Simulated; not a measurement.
## GaP: molecular dynamics (part 1 of 2)

System: GaP (16 atoms in the cell).
Method: DFT, PBEsol, plane waves, PAW, no spin polarisation.

The structure was built on a prototype by a generator. The geometry comes from this level: r2SCAN. It belongs to a series of runs on one base structure; here: NVT, Langevin thermostat at 1000 K. Figures and captions count atoms from 1; the log counts them from 0 in places.

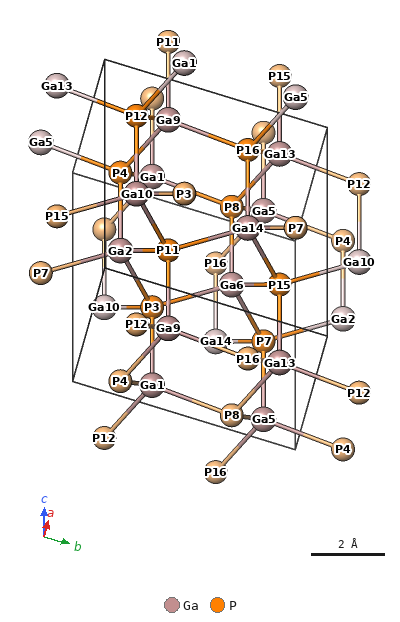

Fig. 1: The starting structure (ball-and-stick view of the cell of the calculation, seen at an oblique angle; neighbours outside the cell are drawn fainter; atoms are numbered from 1 in the order of the input). An atom can appear more than once, as a periodic image. Near neighbours in the periodic cell (some may lie outside the picture): Ga has 4 P at 2.36 to 2.37 Å; P has 4 Ga at 2.36 to 2.37 Å.

Input file
```yaml
crystal:
  lattice:
    - [7.6842283582, 1.0e-10, 0.0]
    - [-3.8421141791, 6.6547369666, 0.0]
    - [0.0, 0.0, 6.3369870885]
  atoms:
    - { symbol: Ga, position: [0.1666666667, 0.3333333333, 0.0005908128] }
    - { symbol: Ga, position: [0.3333333333, 0.1666666667, 0.5005908128] }
    - { symbol: P, position: [0.1666666667, 0.3333333333, 0.3744091872] }
    - { symbol: P, position: [0.3333333333, 0.1666666667, 0.8744091872] }
    - { symbol: Ga, position: [0.1666666667, 0.8333333333, 0.0005908128] }
    - { symbol: Ga, position: [0.3333333333, 0.6666666667, 0.5005908128] }
    - { symbol: P, position: [0.1666666667, 0.8333333333, 0.3744091872] }
    - { symbol: P, position: [0.3333333333, 0.6666666667, 0.8744091872] }
    - { symbol: Ga, position: [0.6666666667, 0.3333333333, 0.0005908128] }
    - { symbol: Ga, position: [0.8333333333, 0.1666666667, 0.5005908128] }
    - { symbol: P, position: [0.6666666667, 0.3333333333, 0.3744091872] }
    - { symbol: P, position: [0.8333333333, 0.1666666667, 0.8744091872] }
    - { symbol: Ga, position: [0.6666666667, 0.8333333333, 0.0005908128] }
    - { symbol: Ga, position: [0.8333333333, 0.6666666667, 0.5005908128] }
    - { symbol: P, position: [0.6666666667, 0.8333333333, 0.3744091872] }
    - { symbol: P, position: [0.8333333333, 0.6666666667, 0.8744091872] }
kpoints:
  mp_grid: { grid: [3, 3, 2] }
hamiltonian:
  xc: pbesol
scf:
  occupations: { method: fermi_dirac, width: 0.086 }
md:
  ensemble: nvt_langevin
  temperature: 1000
  timestep: 1.0
  n_steps: 40
  initial_velocities: maxwell_boltzmann
  seed: 2364
```

Run on 4 threads of Arm Neoverse V1, 112 GiB of memory available, shared host.

Command:
```bash
dft run input.yaml --threads 4 --pin off --max-ram 3686MiB --backend cpu --events-out ev --progress --plain --runs-dir out
```

Log
```
Warning: md: disabling space-group detection — thermal motion breaks the input geometry's symmetry, so no spatial operation reduces the k-mesh or symmetrises the density; time reversal is kept, so that k and −k are solved as one point where they differ and the mesh holds both, and exact exchange and, on two spinor components, a DFT+U term hold to it where the run has them: on two components no moment then forms, and a state that bears one, which a typed moment (crystal.atoms[].spin; refused beside efield: under a hybrid functional) reaches, can lie lower, under hf by electronvolts; crystal.symmetry.detect: false (a key that needs symmetry detection or time reversal refuses this as the deck is read) with time_reversal: false beside it drops time reversal too
Engine: dft, aarch64-unknown-linux-gnu
Pseudopotentials: kind: paw
Pseudopotential: Ga, paw, valence charge 13, recommended cutoff 420 eV (normal), Ga.paw
Pseudopotential: P, paw, valence charge 5, recommended cutoff 420 eV (normal), P.paw
Functional definition: PBEsol
  exchange = pbesol_x
  correlation = pbesol_c
Crystal: 16 atoms, lattice volume = 324.051 Å³
Basis set: ecut = 420 eV, 6339 PW (Γ), exchange–correlation on 108×108×90 points (8 copies of the dense FFT grid, shifted against one another)
Bands: 88, of which v1, the nominal top of the filled ones, is band 72 counted from 1 (71 counted from 0)
Symmetry: 1 space group operations
k-points: 10 of 18 (time reversal used)
Non-local potential: Ga, projectors of the file, l = 0: 2, l = 1: 2, l = 2: 3, l = 3: 1
Non-local potential: P, projectors of the file, l = 0: 2, l = 1: 2, l = 2: 2
PAW form: soft (Blöchl's): semilocal exchange-correlation on the pseudo side does not see the compensation charge
PAW frozen core: Ga, regenerated for the run's functional, and the local potential with it (the file was generated under x = pbe(κ = 0.804, μ = 0.2195149727645171), c = pbe(β = 0.06672455060314922))
PAW frozen core: P, regenerated for the run's functional, and the local potential with it (the file was generated under x = pbe(κ = 0.804, μ = 0.2195149727645171), c = pbe(β = 0.06672455060314922))
PAW one-centre angular grid: Ga, 590 points (default); XC on 64 Gauss nodes
PAW one-centre angular grid: P, 110 points (default); XC on 64 Gauss nodes
Initial density: superposition of atomic densities (neutral atoms: chi_scale 0, normalization atom), corrected by the library's trained network
Initial wavefunctions: pseudopotential atomic-orbital guess
Functional: x = pbesol(κ = 0.804, μ = 0.12345679012345678), c = pbesol(β = 0.046)
SCF iter   1: F=—  HF=-35872.356696 eV  |F-HF|=—  |Δ(HF+E_count)|=         —  Δρ=4.37e-3  dr2=1.01e-1  ethr=1.77e-3  ⟨swp⟩=7.8  Hψ=3808  notcnv=0
preconditioner: auto → Resta (q_TF=auto, 2.383 Å⁻¹)  ε∞=4.2  [insulator: Δε(μ)=1.230 eV  Ē_g=13.790 eV  σ=0.086 eV  W_gap=1.00  n_scr=70 (ndim 8)  ℏωp=24.8 eV  f_vac=0.022  D(μ)=0.00/eV (n_scr^D=0)  ε∞_Penn≈4.2]
SCF iter   2: F=—  HF=-35872.312480 eV  |F-HF|=—  |Δ(HF+E_count)|=   4.42e-2  Δρ=2.18e-3  dr2=1.99e-2  ethr=7.02e-5  ⟨swp⟩=2.2  Hψ=1351  notcnv=0
SCF iter   3: F=—  HF=-35872.309229 eV  |F-HF|=—  |Δ(HF+E_count)|=   3.25e-3  Δρ=9.03e-4  dr2=1.99e-3  ethr=1.38e-5  ⟨swp⟩=2.0  Hψ=1572  notcnv=0
SCF iter   4: F=—  HF=-35872.307682 eV  |F-HF|=—  |Δ(HF+E_count)|=   1.55e-3  Δρ=3.22e-4  dr2=5.22e-4  ethr=1.39e-6  ⟨swp⟩=2.0  Hψ=1572  notcnv=0
SCF iter   5: F=—  HF=-35872.307854 eV  |F-HF|=—  |Δ(HF+E_count)|=   1.72e-4  Δρ=1.06e-4  dr2=5.90e-5  ethr=3.63e-7  ⟨swp⟩=2.1  Hψ=1071  notcnv=0
SCF iter   6: F=—  HF=-35872.307897 eV  |F-HF|=—  |Δ(HF+E_count)|=   4.30e-5  Δρ=2.01e-5  dr2=1.33e-6  ethr=4.10e-8  ⟨swp⟩=2.0  Hψ=1580  notcnv=0
SCF iter   7: F=—  HF=-35872.307862 eV  |F-HF|=—  |Δ(HF+E_count)|=   3.50e-5  Δρ=3.70e-6  dr2=5.52e-8  ethr=9.23e-10  ⟨swp⟩=2.6  Hψ=1238  notcnv=0
SCF iter   8: F=—  HF=-35872.307862 eV  |F-HF|=—  |Δ(HF+E_count)|=   8.44e-8  Δρ=3.00e-6  dr2=2.34e-8  ethr=1.11e-11  ⟨swp⟩=5.0  Hψ=3258  notcnv=0
SCF iter   9: F=-35872.307862 eV  HF=-35872.307862 eV  |F-HF|=1.38e-9  |Δ(HF+E_count)|=   1.69e-8  Δρ=7.44e-7  dr2=1.51e-9  ethr=1.11e-11  ⟨swp⟩=5.0  Hψ=3211  notcnv=0
SCF 1 converged in 9 iterations: F = -35872.307862 eV  dr2 = 1.51e-9
  greatest PAW one-centre occupation: 0.994 electrons in one spin orbital (limit 2), on the Ga atom at site 0 (counted from 0), in its partial waves of l = 2
md step     0: t =     0.00 fs  T =   937.5 K  F+E_penalty+E_count = -35872.30786203 eV  E_kin = 1.938900 eV  (9 SCF iters)
Initial density: handed on by an earlier stage of this run
Initial wavefunctions: those handed on with the density
iter 1 solved again at ethr=6.50e-7 eV; its pass at ethr=3.10e-3 eV (dr2=9.36e-4 eV) is discarded
SCF iter   1: F=—  HF=-35872.303432 eV  |F-HF|=—  |Δ(HF+E_count)|=         —  Δρ=6.98e-4  dr2=9.95e-4  ethr=6.50e-7  ⟨swp⟩=3.6  Hψ=4851  notcnv=0
preconditioner: auto → Resta (q_TF=auto, 2.383 Å⁻¹)  ε∞=4.2  [insulator: Δε(μ)=1.271 eV  Ē_g=13.800 eV  σ=0.086 eV  W_gap=1.00  n_scr=70 (ndim 8)  ℏωp=24.8 eV  f_vac=0.018  D(μ)=0.00/eV (n_scr^D=0)  ε∞_Penn≈4.2]
SCF iter   2: F=—  HF=-35872.303265 eV  |F-HF|=—  |Δ(HF+E_count)|=   1.67e-4  Δρ=3.65e-4  dr2=2.56e-4  ethr=6.50e-7  ⟨swp⟩=1.5  Hψ=893  notcnv=0
SCF iter   3: F=—  HF=-35872.303226 eV  |F-HF|=—  |Δ(HF+E_count)|=   3.89e-5  Δρ=4.89e-5  dr2=7.56e-6  ethr=1.78e-7  ⟨swp⟩=3.0  Hψ=1746  notcnv=0
SCF iter   4: F=—  HF=-35872.303208 eV  |F-HF|=—  |Δ(HF+E_count)|=   1.85e-5  Δρ=2.67e-5  dr2=1.99e-6  ethr=5.25e-9  ⟨swp⟩=2.0  Hψ=1632  notcnv=0
SCF iter   5: F=—  HF=-35872.303206 eV  |F-HF|=—  |Δ(HF+E_count)|=   1.57e-6  Δρ=6.41e-6  dr2=1.87e-7  ethr=1.38e-9  ⟨swp⟩=2.0  Hψ=1614  notcnv=0
SCF iter   6: F=—  HF=-35872.303206 eV  |F-HF|=—  |Δ(HF+E_count)|=   6.03e-8  Δρ=2.12e-6  dr2=2.26e-8  ethr=1.30e-10  ⟨swp⟩=2.8  Hψ=1664  notcnv=0
SCF iter   7: F=-35872.303206 eV  HF=-35872.303206 eV  |F-HF|=1.82e-10  |Δ(HF+E_count)|=   1.04e-8  Δρ=4.94e-7  dr2=1.29e-9  ethr=1.11e-11  ⟨swp⟩=4.8  Hψ=2647  notcnv=0
SCF 2 converged in 7 iterations: F = -35872.303206 eV  dr2 = 1.29e-9
  greatest PAW one-centre occupation: 0.994 electrons in one spin orbital (limit 2), on the Ga atom at site 1 (counted from 0), in its partial waves of l = 2
md step     1: t =     1.00 fs  T =   893.6 K  F+E_penalty+E_count = -35872.30320611 eV  E_kin = 1.848153 eV  (7 SCF iters)
[... from here on the SCF iterations and repeated set-up lines of each step are left out, up to the last step ...]
SCF 3 converged in 7 iterations: F = -35872.289649 eV  dr2 = 1.36e-9
md step     2: t =     2.00 fs  T =   855.2 K  F+E_penalty+E_count = -35872.28964927 eV  E_kin = 1.768627 eV  (7 SCF iters)
SCF 4 converged in 7 iterations: F = -35872.267743 eV  dr2 = 1.15e-9
md step     3: t =     3.00 fs  T =   854.0 K  F+E_penalty+E_count = -35872.26774346 eV  E_kin = 1.766229 eV  (7 SCF iters)
SCF 5 converged in 7 iterations: F = -35872.238436 eV  dr2 = 1.50e-9
md step     4: t =     4.00 fs  T =   822.0 K  F+E_penalty+E_count = -35872.23843590 eV  E_kin = 1.700104 eV  (7 SCF iters)
SCF 6 converged in 5 iterations: F = -35872.203074 eV  dr2 = 1.41e-9
md step     5: t =     5.00 fs  T =   751.4 K  F+E_penalty+E_count = -35872.20307369 eV  E_kin = 1.553969 eV  (5 SCF iters)
SCF 7 converged in 5 iterations: F = -35872.162982 eV  dr2 = 1.05e-9
md step     6: t =     6.00 fs  T =   705.9 K  F+E_penalty+E_count = -35872.16298163 eV  E_kin = 1.459945 eV  (5 SCF iters)
SCF 8 converged in 5 iterations: F = -35872.117444 eV  dr2 = 8.35e-10
md step     7: t =     7.00 fs  T =   732.8 K  F+E_penalty+E_count = -35872.11744384 eV  E_kin = 1.515499 eV  (5 SCF iters)
SCF 9 converged in 5 iterations: F = -35872.066321 eV  dr2 = 1.05e-9
md step     8: t =     8.00 fs  T =   681.8 K  F+E_penalty+E_count = -35872.06632120 eV  E_kin = 1.410093 eV  (5 SCF iters)
SCF 10 converged in 5 iterations: F = -35872.011213 eV  dr2 = 1.82e-9
md step     9: t =     9.00 fs  T =   631.1 K  F+E_penalty+E_count = -35872.01121291 eV  E_kin = 1.305208 eV  (5 SCF iters)
SCF 11 converged in 6 iterations: F = -35871.954894 eV  dr2 = 1.53e-8
md step    10: t =    10.00 fs  T =   600.8 K  F+E_penalty+E_count = -35871.95489382 eV  E_kin = 1.242578 eV  (6 SCF iters)
SCF 12 converged in 5 iterations: F = -35871.900126 eV  dr2 = 1.57e-9
md step    11: t =    11.00 fs  T =   542.9 K  F+E_penalty+E_count = -35871.90012648 eV  E_kin = 1.122754 eV  (5 SCF iters)
SCF 13 converged in 5 iterations: F = -35871.848414 eV  dr2 = 1.66e-9
md step    12: t =    12.00 fs  T =   525.2 K  F+E_penalty+E_count = -35871.84841440 eV  E_kin = 1.086143 eV  (5 SCF iters)
SCF 14 converged in 5 iterations: F = -35871.799427 eV  dr2 = 1.38e-9
md step    13: t =    13.00 fs  T =   519.7 K  F+E_penalty+E_count = -35871.79942711 eV  E_kin = 1.074885 eV  (5 SCF iters)
SCF 15 converged in 5 iterations: F = -35871.753439 eV  dr2 = 1.45e-9
md step    14: t =    14.00 fs  T =   528.9 K  F+E_penalty+E_count = -35871.75343917 eV  E_kin = 1.093783 eV  (5 SCF iters)
SCF 16 converged in 5 iterations: F = -35871.711669 eV  dr2 = 8.37e-10
md step    15: t =    15.00 fs  T =   515.4 K  F+E_penalty+E_count = -35871.71166931 eV  E_kin = 1.065903 eV  (5 SCF iters)
SCF 17 converged in 5 iterations: F = -35871.672752 eV  dr2 = 1.59e-9
md step    16: t =    16.00 fs  T =   497.2 K  F+E_penalty+E_count = -35871.67275175 eV  E_kin = 1.028279 eV  (5 SCF iters)
SCF 18 converged in 5 iterations: F = -35871.635883 eV  dr2 = 1.03e-9
md step    17: t =    17.00 fs  T =   529.5 K  F+E_penalty+E_count = -35871.63588274 eV  E_kin = 1.095132 eV  (5 SCF iters)
SCF 19 converged in 5 iterations: F = -35871.600923 eV  dr2 = 1.13e-9
md step    18: t =    18.00 fs  T =   491.4 K  F+E_penalty+E_count = -35871.60092258 eV  E_kin = 1.016335 eV  (5 SCF iters)
SCF 20 converged in 4 iterations: F = -35871.566662 eV  dr2 = 7.05e-9
md step    19: t =    19.00 fs  T =   440.0 K  F+E_penalty+E_count = -35871.56666193 eV  E_kin = 0.910066 eV  (4 SCF iters)
SCF 21 converged in 6 iterations: F = -35871.531652 eV  dr2 = 1.30e-8
md step    20: t =    20.00 fs  T =   410.7 K  F+E_penalty+E_count = -35871.53165216 eV  E_kin = 0.849489 eV  (6 SCF iters)
SCF 22 converged in 4 iterations: F = -35871.498382 eV  dr2 = 1.58e-8
md step    21: t =    21.00 fs  T =   394.0 K  F+E_penalty+E_count = -35871.49838160 eV  E_kin = 0.814776 eV  (4 SCF iters)
SCF 23 converged in 4 iterations: F = -35871.466982 eV  dr2 = 6.78e-9
md step    22: t =    22.00 fs  T =   384.0 K  F+E_penalty+E_count = -35871.46698236 eV  E_kin = 0.794192 eV  (4 SCF iters)
SCF 24 converged in 5 iterations: F = -35871.436404 eV  dr2 = 1.47e-9
md step    23: t =    23.00 fs  T =   346.3 K  F+E_penalty+E_count = -35871.43640361 eV  E_kin = 0.716223 eV  (5 SCF iters)
SCF 25 converged in 5 iterations: F = -35871.411962 eV  dr2 = 3.03e-9
md step    24: t =    24.00 fs  T =   326.0 K  F+E_penalty+E_count = -35871.41196195 eV  E_kin = 0.674301 eV  (5 SCF iters)
SCF 26 converged in 5 iterations: F = -35871.391578 eV  dr2 = 1.53e-9
md step    25: t =    25.00 fs  T =   344.0 K  F+E_penalty+E_count = -35871.39157806 eV  E_kin = 0.711505 eV  (5 SCF iters)
SCF 27 converged in 5 iterations: F = -35871.370997 eV  dr2 = 1.47e-9
md step    26: t =    26.00 fs  T =   349.8 K  F+E_penalty+E_count = -35871.37099687 eV  E_kin = 0.723401 eV  (5 SCF iters)
SCF 28 converged in 5 iterations: F = -35871.353740 eV  dr2 = 1.11e-9
md step    27: t =    27.00 fs  T =   328.7 K  F+E_penalty+E_count = -35871.35374009 eV  E_kin = 0.679895 eV  (5 SCF iters)
SCF 29 converged in 5 iterations: F = -35871.342384 eV  dr2 = 1.91e-9
md step    28: t =    28.00 fs  T =   327.5 K  F+E_penalty+E_count = -35871.34238415 eV  E_kin = 0.677407 eV  (5 SCF iters)
SCF 30 converged in 5 iterations: F = -35871.336351 eV  dr2 = 1.67e-9
md step    29: t =    29.00 fs  T =   326.9 K  F+E_penalty+E_count = -35871.33635104 eV  E_kin = 0.675992 eV  (5 SCF iters)
SCF 31 converged in 6 iterations: F = -35871.331937 eV  dr2 = 7.27e-9
md step    30: t =    30.00 fs  T =   331.4 K  F+E_penalty+E_count = -35871.33193675 eV  E_kin = 0.685479 eV  (6 SCF iters)
SCF 32 converged in 5 iterations: F = -35871.328805 eV  dr2 = 1.09e-9
md step    31: t =    31.00 fs  T =   304.0 K  F+E_penalty+E_count = -35871.32880536 eV  E_kin = 0.628666 eV  (5 SCF iters)
SCF 33 converged in 5 iterations: F = -35871.329040 eV  dr2 = 1.74e-9
md step    32: t =    32.00 fs  T =   289.3 K  F+E_penalty+E_count = -35871.32903998 eV  E_kin = 0.598236 eV  (5 SCF iters)
SCF 34 converged in 5 iterations: F = -35871.332556 eV  dr2 = 9.52e-10
md step    33: t =    33.00 fs  T =   349.6 K  F+E_penalty+E_count = -35871.33255643 eV  E_kin = 0.723084 eV  (5 SCF iters)
SCF 35 converged in 5 iterations: F = -35871.338729 eV  dr2 = 1.53e-9
md step    34: t =    34.00 fs  T =   364.0 K  F+E_penalty+E_count = -35871.33872905 eV  E_kin = 0.752754 eV  (5 SCF iters)
SCF 36 converged in 5 iterations: F = -35871.346068 eV  dr2 = 1.59e-9
md step    35: t =    35.00 fs  T =   322.3 K  F+E_penalty+E_count = -35871.34606805 eV  E_kin = 0.666666 eV  (5 SCF iters)
SCF 37 converged in 5 iterations: F = -35871.353935 eV  dr2 = 1.61e-9
md step    36: t =    36.00 fs  T =   353.3 K  F+E_penalty+E_count = -35871.35393473 eV  E_kin = 0.730770 eV  (5 SCF iters)
SCF 38 converged in 4 iterations: F = -35871.361770 eV  dr2 = 1.56e-8
md step    37: t =    37.00 fs  T =   350.7 K  F+E_penalty+E_count = -35871.36177043 eV  E_kin = 0.725246 eV  (4 SCF iters)
SCF 39 converged in 5 iterations: F = -35871.371287 eV  dr2 = 1.61e-9
md step    38: t =    38.00 fs  T =   367.6 K  F+E_penalty+E_count = -35871.37128716 eV  E_kin = 0.760269 eV  (5 SCF iters)
SCF 40 converged in 5 iterations: F = -35871.384472 eV  dr2 = 1.55e-9
md step    39: t =    39.00 fs  T =   384.6 K  F+E_penalty+E_count = -35871.38447217 eV  E_kin = 0.795345 eV  (5 SCF iters)
iter 1 solved again at ethr=2.95e-7 eV; its pass at ethr=3.10e-3 eV (dr2=4.25e-4 eV) is discarded
SCF iter   1: F=—  HF=-35871.397211 eV  |F-HF|=—  |Δ(HF+E_count)|=         —  Δρ=4.53e-4  dr2=4.68e-4  ethr=2.95e-7  ⟨swp⟩=3.1  Hψ=4409  notcnv=0
preconditioner: auto → Resta (q_TF=auto, 2.383 Å⁻¹)  ε∞=4.2  [insulator: Δε(μ)=1.030 eV  Ē_g=13.771 eV  σ=0.086 eV  W_gap=0.99  n_scr=70 (ndim 8)  ℏωp=24.8 eV  f_vac=0.016  D(μ)=0.01/eV (n_scr^D=0)  ε∞_Penn≈4.2]
SCF iter   2: F=—  HF=-35871.397142 eV  |F-HF|=—  |Δ(HF+E_count)|=   6.98e-5  Δρ=2.39e-4  dr2=1.12e-4  ethr=2.95e-7  ⟨swp⟩=2.3  Hψ=1068  notcnv=0
SCF iter   3: F=—  HF=-35871.397124 eV  |F-HF|=—  |Δ(HF+E_count)|=   1.71e-5  Δρ=3.32e-5  dr2=3.24e-6  ethr=7.80e-8  ⟨swp⟩=2.2  Hψ=1173  notcnv=0
SCF iter   4: F=—  HF=-35871.397071 eV  |F-HF|=—  |Δ(HF+E_count)|=   5.38e-5  Δρ=1.55e-5  dr2=6.05e-7  ethr=2.25e-9  ⟨swp⟩=2.0  Hψ=1675  notcnv=0
SCF iter   5: F=—  HF=-35871.397070 eV  |F-HF|=—  |Δ(HF+E_count)|=   5.19e-7  Δρ=4.75e-6  dr2=7.66e-8  ethr=4.20e-10  ⟨swp⟩=2.0  Hψ=1665  notcnv=0
SCF iter   6: F=-35871.397070 eV  HF=-35871.397070 eV  |F-HF|=3.78e-9  |Δ(HF+E_count)|=   2.94e-8  Δρ=1.42e-6  dr2=7.32e-9  ethr=1.11e-11  ⟨swp⟩=5.0  Hψ=3224  notcnv=0
SCF 41 converged in 6 iterations: F = -35871.397070 eV  dr2 = 7.32e-9
md step    40: t =    40.00 fs  T =   409.2 K  F+E_penalty+E_count = -35871.39707009 eV  E_kin = 0.846253 eV  (6 SCF iters)
```

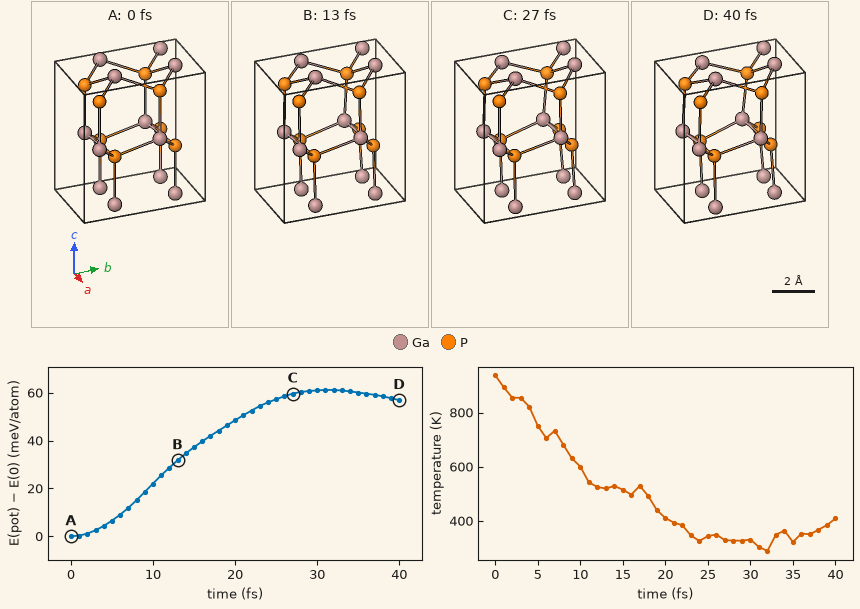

Fig. 2: Frames of the molecular dynamics (ball-and-stick, simulation cell, seen slightly off an axis) above the curves, on which the letters mark them. The trajectory kept here has 41 frames over 40 fs. The temperature starts at 938 K, ranges from 289 to 938 K and averages 351 K over the second half. The potential energy ends 56.9 meV/atom above its first value. With the common drift removed, the root-mean-square displacement is 0.14 Å, and P15 has moved furthest (0.23 Å).

```
SCF converged after 6 iterations
Free energy (F): -35871.397070 eV
Harris-Foulkes:  -35871.397070 eV  (|F-HF|=3.78e-9)
Internal energy: -35871.396489 eV  (E = F + TS)
E sigma→0 (E₀):  -35871.396779 eV
Entropy (-TS):   -0.000581 eV (-0.036 meV/atom)
Fermi energy:    7.724392 eV
--- Per-component energies (eV) ---
  E_band       = -486.586162
  E_kinetic    = 1488.840324
  E_local      = -17666.501064  (includes V_loc(G=0)·N_el)
  E_nonlocal   = 3680.872261
  E_hartree    = 8156.555948
  E_xc         = -1037.051666
  E_vxc        = -951.641213  (∫ρ·V_xc dr)
  E_paw        = -20029.333518  (= ΣΔE_a)
  E_vpaw       = -3351.266953  (= ΣTr[D̂ρ^β])
  E_aug_tail   = -0.000905  (compensation charges beyond the density's cutoff)
  E_ewald      = -10472.050461
  E_core_change = 7.272591  (= ΣΔE_core)
  E_smearing   = -0.000581  (= −TS)
  E_closure    = -0.000000  (closes the sum)
  Σ components = -35871.397070   (vs F -35871.397070, Δ=0.00e0)
```

The PBEsol dynamics run behind this (16 atoms in its input) needed 5.4 min of wall time on 4 threads of Arm Neoverse V1. The machine was shared with other jobs. The program was a development build.
